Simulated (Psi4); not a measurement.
**AlClF2 (SMILES [F][Al]([F])[Cl]): PBE/def2-QZVPPD (density fitting, sweep point 7)**

What is the vertical singlet–triplet gap of AlClF2 at PBE/def2-QZVPPD (density fitting, sweep point 7)? 

The results are computed with Psi4 1.11.

## (1) The structure to begin with

AlClF2: 4 atoms, total charge 0, spin state singlet. As SMILES, `[F][Al]([F])[Cl]`. The shape is that of a PBE0-D4/def2-TZVP optimisation.

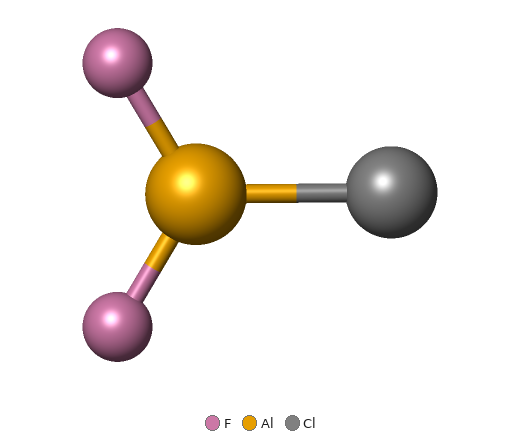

The structure, seen from a chosen angle (fluorine pink, aluminium amber, chlorine grey).

## (2) A single-point energy at PBE/def2-QZVPPD (density fitting, sweep point 7)

File job.in:

```
memory 1600 mb

molecule {
  0 1
  F      0.997200     0.721760     1.149640
  Al     0.069280    -0.050750     0.053570
  F      0.273490    -1.653820    -0.164660
  Cl    -1.339980     0.982810    -1.038560
  units angstrom
  symmetry c1
}

set {
  basis def2-QZVPPD
  puream true
  scf_type df
  dft_radial_points 99
  dft_spherical_points 590
}

energy_value = energy("pbe")
```

On the command line:

```console
psi4 -n 1 job.in job.out
```

job.out:

```text
[...]
  Running in c1 symmetry.
[...]
  Nuclear repulsion =  198.347935170660406
[...]
  Multiplicity = 1
[...]
  Nalpha       = 24
  Nbeta        = 24
[...]
    Number of basis functions: 287
[...]
   @DF-RKS iter   1:  -901.96187769510141   -3.69709e-01   2.96931e-03 ADIIS/DIIS
[...]
   @DF-RKS iter   9:  -902.17616126507949   -3.79953e-09   6.37610e-08 DIIS
[...]
    Orbital Energies [Eh]
    ---------------------
    Doubly Occupied:
       1A   -100.682466     2A    -55.439548     3A    -24.249276
       4A    -24.249275     5A     -9.194475     6A     -7.014239
       7A     -7.010319     8A     -7.009420     9A     -3.993370
      10A     -2.600363    11A     -2.593272    12A     -2.592609
      13A     -1.077591    14A     -1.069417    15A     -0.766056
      16A     -0.447505    17A     -0.409549    18A     -0.394362
      19A     -0.387284    20A     -0.373025    21A     -0.365876
      22A     -0.364524    23A     -0.321384    24A     -0.313113
[...]
  @DF-RKS Final Energy:  -902.17616126507949
   => Energetics <=
    Nuclear Repulsion Energy =            198.3479351706604064
    One-Electron Energy =               -1647.3515896936373792
    Two-Electron Energy =                 614.2898659244947339
    DFT Exchange-Correlation Energy =     -67.4623726665971759
    Empirical Dispersion Energy =           0.0000000000000000
    VV10 Nonlocal Energy =                  0.0000000000000000
    Total Energy =                       -902.1761612650794859
[...]
 Multipole Moments:
 ------------------------------------------------------------------------------------
     Multipole            Electronic (a.u.)      Nuclear  (a.u.)        Total (a.u.)
 ------------------------------------------------------------------------------------
 L = 1.  Multiply by 2.5417464519 to convert [e a0] to [Debye]
 Dipole X            :          0.6859799           -0.8142203           -0.1282404
 Dipole Y            :         -0.5029471            0.5972125            0.0942654
 Dipole Z            :          0.5313120           -0.6311056           -0.0997935
 Magnitude           :                                                    0.1878572
[...]
```

Wall time 53 s (1 thread of Intel Xeon Platinum 8259CL at 2.50GHz (Skylake/Cascade Lake), shared host); peak memory 1.1 GiB.

## (3) The triplet

File calc.inp:

```
memory 1600 MB

molecule m {
  0 3
  F      0.997200     0.721760     1.149640
  Al     0.069280    -0.050750     0.053570
  F      0.273490    -1.653820    -0.164660
  Cl    -1.339980     0.982810    -1.038560
  symmetry c1
}

set reference uks
set puream true
set scf_type df
set dft_radial_points 99
set dft_spherical_points 590
set maxiter 100

e_tot, wfn = energy("pbe/def2-QZVPPD", return_wfn=True)
print_variables()
```

On the command line:

```console
psi4 -i calc.inp -o calc.out -n 1
```

calc.out:

```text
[...]
  Running in c1 symmetry.
[...]
  Nuclear repulsion =  198.347935170660406
[...]
  Multiplicity = 3
[...]
  Nalpha       = 25
  Nbeta        = 23
[...]
    Number of basis functions: 287
[...]
   @DF-UKS iter   1:  -901.63879100857548   -4.66227e-02   3.14414e-03 ADIIS/DIIS
[...]
   @DF-UKS iter  12:  -901.94042298055263   -2.10458e-07   7.69940e-07 DIIS
[...]
   @S^2 Observed:                2.003141429E+00
[...]
    Orbital Energies [Eh]
    ---------------------
    Alpha Occupied:
       1A   -100.773299     2A    -55.414698     3A    -24.276021
       4A    -24.276019     5A     -9.284309     6A     -7.110577
       7A     -7.099475     8A     -7.096382     9A     -3.970298
      10A     -2.573681    11A     -2.572718    12A     -2.571030
      13A     -1.100063    14A     -1.092500    15A     -0.851596
      16A     -0.474228    17A     -0.434211    18A     -0.434174
      19A     -0.415284    20A     -0.408399    21A     -0.403832
      22A     -0.393912    23A     -0.387585    24A     -0.383544
      25A     -0.116852
    Alpha Virtual:
[...]
  @DF-UKS Final Energy:  -901.94042298055263
   => Energetics <=
    Nuclear Repulsion Energy =            198.3479351706604064
    One-Electron Energy =               -1645.7077674876843503
    Two-Electron Energy =                 612.7703780964449152
    DFT Exchange-Correlation Energy =     -67.3509687599735258
    Empirical Dispersion Energy =           0.0000000000000000
    VV10 Nonlocal Energy =                  0.0000000000000000
    Total Energy =                       -901.9404229805526256
[...]
 Multipole Moments:
 ------------------------------------------------------------------------------------
     Multipole            Electronic (a.u.)      Nuclear  (a.u.)        Total (a.u.)
 ------------------------------------------------------------------------------------
 L = 1.  Multiply by 2.5417464519 to convert [e a0] to [Debye]
 Dipole X            :          0.0999241           -0.8142203           -0.7142962
 Dipole Y            :         -0.0729638            0.5972125            0.5242488
 Dipole Z            :          0.0770640           -0.6311056           -0.5540415
 Magnitude           :                                                    1.0449966
[...]
```

Wall time 1.8 min (1 thread of Intel Xeon Platinum 8259CL at 2.50GHz (Skylake/Cascade Lake), shared host); peak memory 1.1 GiB.

## (4) What came out

Level: PBE/def2-QZVPPD (density fitting, sweep point 7).

```
                                        quantity          value
                           singlet: total energy  -902.17616 Eh
                          singlet: dipole moment         0.48 D
                            singlet: HOMO energy       -8.52 eV
                            singlet: LUMO energy       -2.41 eV
                          singlet: HOMO–LUMO gap        6.11 eV
                           triplet: total energy  -901.94042 Eh
                          triplet: dipole moment         2.66 D
     triplet: HOMO energy (highest over α and β)       -3.18 eV
                                   triplet: ⟨S²⟩          2.003
vertical energy of the triplet above the singlet       6.415 eV
```

At this shape the triplet lies 6.41 eV (148 kcal/mol) above the singlet.
